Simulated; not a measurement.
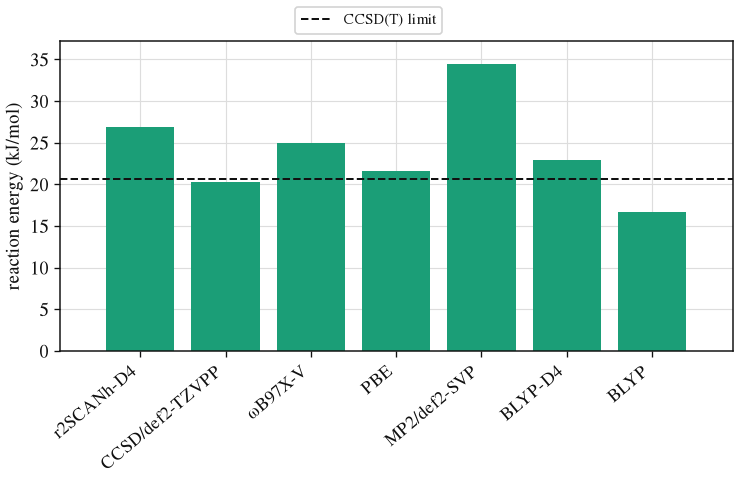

Electronic reaction energy of CH₅BClFSi (BC[SiH](F)Cl) + InH₂F ([F][InH2]) → InBH₃F ([BH2][InH][F]) + CH₄ClFSi (C[SiH](F)Cl) (SMILES in brackets) at several levels (functionals in def2-TZVPP unless a basis is named), isolated molecules at PBE0-D4 triple-zeta geometries, minima by their frequencies, no zero-point or thermal terms. The line is frozen-core CCSD(T) at the basis limit (MP2 extrapolated from triple and quadruple zeta, plus CCSD(T) less MP2 in a smaller set). No dispersion term is added to PBE and BLYP. The distance of CCSD/def2-TZVPP and MP2/def2-SVP to the limit includes basis error. Core potentials past Kr.

Question: Which level comes closest to the line (CCSD(T) limit), and which misses most?

Answer: Closest CCSD/def2-TZVPP (20.3 kJ/mol), against 20.6 kJ/mol; farthest MP2/def2-SVP (34.4 kJ/mol).

Question: What range do the values span, the line included?

Answer: From 16.6 kJ/mol (BLYP) to 34.4 kJ/mol (MP2/def2-SVP).

Caveats: outer-core shells are correlated without core-valence functions, which makes the correlated values less sure; spin-orbit coupling is left out, and with In it can shift these values; one conformer of each flexible molecule.
